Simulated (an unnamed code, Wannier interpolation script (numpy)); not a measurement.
**2H TiSSe monolayer: topological class of the filled bands**

Do the filled bands of 2H TiSSe monolayer carry a topological index?

Main program and level: unnamed code; PBE, plane waves, spinors with spin–orbit coupling.

**1. The starting structure**

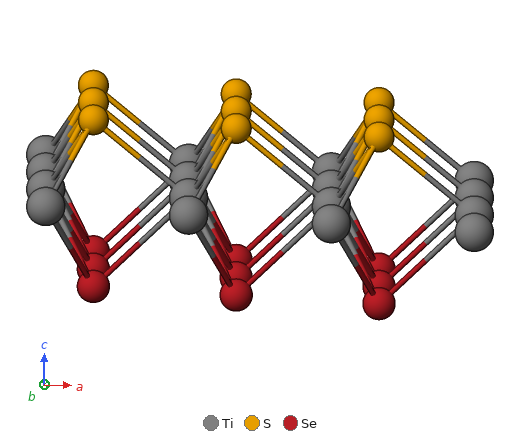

The starting structure, seen nearly edge on (titanium grey, sulfur orange, selenium red). 3×3×1 cells are drawn. Bonds to atoms that aren't drawn are left out. Some periodic images of atoms are drawn too.

The cell holds 3 atoms: 1 Ti, 1 S and 1 Se. Cell: a = 3.472 Å, b = 3.472 Å, c = 16.530 Å, α = 90.0°, β = 90.0°, γ = 120.0°. own sheet built from covalent radii, 13 A of vacuum; start for a relaxation. Vacuum lies along c.

 

**2. Coarse relaxation**

The built sheet is only a guess, so atoms and in-plane cell are relaxed first, cheaply: no spin–orbit coupling and a coarse mesh. The height of the cell is held.

File input.yaml:

```yaml
crystal:
  lattice:
    - [3.47165, 0.0, 0.0]
    - [-1.735825, 3.006537, 0.0]
    - [0.0, 0.0, 16.53]
  atoms:
    - { symbol: Ti, position: [0.0, 0.0, 0.50449093] }
    - { symbol: S, position: [0.33333333, 0.66666667, 0.60439113] }
    - { symbol: Se, position: [0.33333333, 0.66666667, 0.39111793] }
kpoints:
  mp_grid: { grid: [6, 6, 1] }
scf:
  occupations: { method: fermi_dirac, width: 0.05 }
  max_iter: 100
hamiltonian:
  xc: pbe
relax:
  adjacent_minimum: "off"
  f_tol: 0.05
  max_steps: 40
  cell: { fix: [c, alpha, beta] }
```

The run is started by

```console
$ dft run input.yaml --threads 4 --pin off --max-ram 10240MiB --backend cpu --events-out ev --progress --plain --runs-dir out
```

Numbers of over 12 decimals in the logs are rounded to 6 here.

What it wrote:

```text
Engine: dft, x86_64-unknown-linux-gnu
Pseudopotentials: kind: paw
Pseudopotential: Ti, paw, valence charge 12, recommended cutoff 420 eV (normal), Ti.paw
Pseudopotential: S, paw, valence charge 6, recommended cutoff 420 eV (normal), S.paw
Pseudopotential: Se, paw, valence charge 16, recommended cutoff 420 eV (normal), Se.paw
Functional definition: PBE
  parameter kappa = 0.804
[...]
F+E_penalty+E_count = -8874.07429508 eV   max|allowed force component| = 2.370e-2 eV/Å   (the final SCF, on the basis selected at the relaxed cell)
  cell:  # Å, volume = 167.7003 Å³
    - [3.422672, -3.625128105329616e-18, 0]
    - [-1.711336, 2.964121, 0]
    - [0, 0, 16.53]
  atoms:
    - { symbol: Ti, position: [-3.700743401630845e-17, -2.4671622953265834e-17, 0.505721] }
    - { symbol: S, position: [0.333333, 0.666667, 0.591334] }
    - { symbol: Se, position: [0.333333, 0.666667, 0.402945] }
[key lines of the parts left out:]
SCF converged after 8 iterations
Free energy (F): -8874.074295 eV
Fermi energy:    -0.716978 eV
P = ⅓ Tr σ = 0.0024 GPa (0.024 kbar)
```

The job ended after 9.2 s (4 threads of Intel Xeon Platinum 8488C (Sapphire Rapids), shared host; peak memory 0.6 GiB).

The steps of the relaxation:

```csv
step,energy less that of the first step (eV),largest force component (eV/Å),pressure (GPa),volume (Å³)
1,0.0000,2.5199,-4.06,172.53
2,-0.5497,0.4624,-0.90,171.34
3,-0.5671,0.1408,0.28,167.08
4,-0.5685,0.0236,0.00,167.70
5*,-0.5683,0.0237,0.00,167.70
```

Relaxation steps marked * repeat the geometry before them on a plane-wave basis chosen anew for their cell, so energy and pressure can jump there.

The run keeps the 6 symmetry operations that it works with, so distortions that break them were not tested.

| cell as run | before | after | change |
| --- | --- | --- | --- |
| a (Å) | 3.472 | 3.423 | -1.4 % |
| b (Å) | 3.472 | 3.423 | -1.4 % |

The atoms that moved most (Å, along periodic axes as changes of fractional coordinates times the final cell, across vacuum about the mean position):

```csv
atom,dx,dy,dz,length
S2,0.000,0.000,-0.216,0.216
Se3,0.000,0.000,0.196,0.196
Ti1,0.000,0.000,0.020,0.020
```

Final coordinates:

```xyz
3
Lattice="3.4227 0.0000 0.0000 -1.7113 2.9641 0.0000 0.0000 0.0000 16.5300" Properties=species:S:1:pos:R:3
Ti    0.0000    0.0000    8.3596
S     0.0000    1.9761    9.7747
Se    0.0000    1.9761    6.6607
```

**3. Relaxation**

A finer mesh and a tighter force limit carry the relaxation on; a new start also renews the basis for the changed cell.

File input.yaml:

```yaml
crystal:
  lattice:
    - [3.4226715695, 0.0, 0.0]
    - [-1.7113357848, 2.964120528, 0.0]
    - [0.0, 0.0, 16.53]
  atoms:
    - { symbol: Ti, position: [0.0, 0.0, 0.5057210841] }
    - { symbol: S, position: [0.3333333333, 0.6666666667, 0.5913335139] }
    - { symbol: Se, position: [0.3333333333, 0.6666666667, 0.402945392] }
kpoints:
  mp_grid: { grid: [8, 8, 1] }
scf:
  occupations: { method: fermi_dirac, width: 0.05 }
  max_iter: 100
hamiltonian:
  xc: pbe
relax:
  adjacent_minimum: "off"
  f_tol: 0.01
  max_steps: 60
  cell: { fix: [c, alpha, beta] }
```

What it wrote:

```text
[...]
Crystal: 3 atoms, lattice volume = 167.700 Å³
Basis set: ecut = 420 eV, 3271 PW (Γ), exchange–correlation on 48×48×240 points (8 copies of the dense FFT grid, shifted against one another)
Bands: 21, of which v1, the nominal top of the filled ones, is band 17 counted from 1 (16 counted from 0)
Symmetry: 6 space group operations
[...]
k-points: 10 of 64 (time reversal used)
[...]
P = ⅓ Tr σ = 0.0073 GPa (0.073 kbar)
--- Relaxed structure (3 steps of the walk, 3 accepted, 1 SCFs on fresh bases) ---
[...]
cell:  # Å, volume = 167.5308 Å³
    - [3.420941, 2.8852877158645437e-11, 0]
    - [-1.710471, 2.962622, 0]
    - [0, 0, 16.53]
  atoms:
    - { symbol: Ti, position: [0, -3.70250944126334e-17, 0.505820] }
    - { symbol: S, position: [0.333333, 0.666667, 0.591302] }
    - { symbol: Se, position: [0.333333, 0.666667, 0.402878] }
[key lines of the parts left out:]
SCF converged after 7 iterations
Free energy (F): -8874.078451 eV
Fermi energy:    -0.719174 eV
```

Wall time 3.1 s (4 threads); peak memory 0.59 GiB; 10 s of CPU time.

Little changed from the start: no atom moved by 0.005 Å and no cell edge by 0.1 %.

**4. Self-consistent run, the unnamed code**

Spin–orbit coupling can change the order of the bands, so the run uses two-component states.

File input.yaml:

```yaml
crystal:
  lattice:
    - [3.4209411869, 0.0, 0.0]
    - [-1.7104705935, 2.9626219727, 0.0]
    - [0.0, 0.0, 16.53]
  atoms:
    - { symbol: Ti, position: [0.0, 0.0, 0.505819894] }
    - { symbol: S, position: [0.3333333333, 0.6666666667, 0.5913024593] }
    - { symbol: Se, position: [0.3333333333, 0.6666666667, 0.4028776368] }
kpoints:
  mp_grid: { grid: [7, 7, 1] }
  band_path:
    path:
      - [0.0, 0.0, 0.0]
      - [0.5, 0.0, 0.0]
      - [0.3333333333, 0.3333333333, 0.0]
      - [0.0, 0.0, 0.0]
    npoints: 15
scf:
  occupations: { method: fermi_dirac, width: 0.05 }
  n_extra_bands: 14
  max_iter: 120
hamiltonian:
  xc: pbe
magnetization:
  noncollinear: true
  spin_orbit: true
output:
  write_bands: true
  eigenvalues: true
checkpoint:
  write: ck
```

What it wrote:

```text
[...]
non-collinear run that drives no moment, with spin-orbit: no starting moment large enough to seed its density (crystal.atoms[].spin), no starting occupations that ask for one, no magnetisation constraint and no magnetic field, so the semilocal B_xc is pinned to zero
Crystal: 3 atoms, lattice volume = 167.531 Å³
Basis set: ecut = 420 eV, 3271 PW (Γ)
[...]
k-point 0: bands = [... 30 lower, -1.0339, -1.0339, -0.9163, -0.9163, 0.6551, 0.6551, 2.0266, 2.0266, ... 10 higher]
  k-point 1: bands = [... 30 lower, -1.3648, -1.2150, -1.1641, -1.1414, 0.3991, 0.4005, 1.6689, 1.7039, ... 10 higher]
  k-point 2: bands = [... 30 lower, -1.5374, -1.4815, -1.3467, -1.3318, -0.2104, -0.2075, 1.5802, 1.5987, ... 10 higher]
  k-point 7: bands = [... 30 lower, -3.0616, -2.9381, -1.5544, -1.5392, -0.0029, 0.0452, 1.2290, 1.2333, ... 10 higher]
[key lines of the parts left out:]
SCF converged after 9 iterations
Magnetization: |M| = 0.0000 μB,  M = (+0.0000, +0.0000, +0.0000) μB
Free energy (F): -8874.320161 eV
Fermi energy:    -0.699387 eV
```

Elapsed: 11 s, on 4 threads; peak memory 1.1 GiB.

This step gave:

```yaml
fermi_energy: -0.6994 eV
gap_the_smaller_of_mesh_and_path: 0.514 eV
```

The run, held to time reversal, converged; its Fermi energy lies at -0.70 eV on this program's zero.

**5. Topological invariants**

The run restarts from the converged density, follows the filled states over planes of the zone, and reads parities where the symmetry of the state allows it.

input.yaml, the sections that differ from step 4:

```yaml
kpoints:
  mp_grid: { grid: [7, 7, 1] }
checkpoint:
  read: ck
output:
  topological_invariants: true
# crystal, scf, hamiltonian, magnetization: as in step 4
```

What it wrote:

```text
[...]
Crystal: 3 atoms, lattice volume = 167.531 Å³
Basis set: ecut = 420 eV, 3271 PW (Γ)
Bands: 48, of which v1, the nominal top of the filled ones, is band 34 counted from 1 (33 counted from 0)
Symmetry: 6 space group operations + 6 with time reversal
[...]
k-points: 8 of 49 (time reversal used)
[...]
--- Topological invariants of the lowest 34 bands, as many as the electrons (of this functional, at the state reached) ---
  two sampled axes: the sheet's index is ν = 0
  bands 34 and 35 are separated throughout the plane, as estimated from the states at the SCF's k-points
  smallest direct gap kept (no minimum is searched for): 0.9106 eV, known to 7.5e-4 eV, at k = (-0.0000, 0.4286, 0.0000) in reciprocal vectors
  plane       ν
  k3 = 0      0
[key lines of the parts left out:]
Converged-ψ floor refinement (derivative, response, wavefunction or occupation consumer): ⟨swp⟩=6.8  Hψ=2900  notcnv=0
SCF converged after 3 iterations
Magnetization: |M| = 0.0000 μB,  M = (+0.0000, +0.0000, +0.0000) μB
Free energy (F): -8874.320161 eV
Fermi energy:    -0.699389 eV
```

It took 11 s on 4 threads; peak memory 1.1 GiB; 41 s of CPU time.

Planes of the zone:

```
normal   place  result
    b3  centre   ν = 0
```

The Z₂ index is 0: no edge states are protected by time reversal.

**6. Outcome**

| Property | Result |
| --- | --- |
| direct gap between filled and empty bands | open |
| Z₂ index of the sheet | 0 |

The Z₂ index is 0: no edge states are protected by time reversal.

[Logs and program files are shortened in this print: banners, set-up blocks, solver, clock and traceback lines can be left out without a mark of their own.]

[Logs are printed without paths, hosts, clocks, repeated set-up lines and the standing remarks that a program may print on its own settings, such as how far it seeks lower states.]

[Hosts, paths, dates, database ids (printed as entryN), source tags and the programs' standing remarks are cut or masked in the printed files.]

[Where a cell is said to come from a database of computed structures, the database is the Materials Project.]

[Lattice constants of own cells that a recipe calls measured were typed without a cited source.]
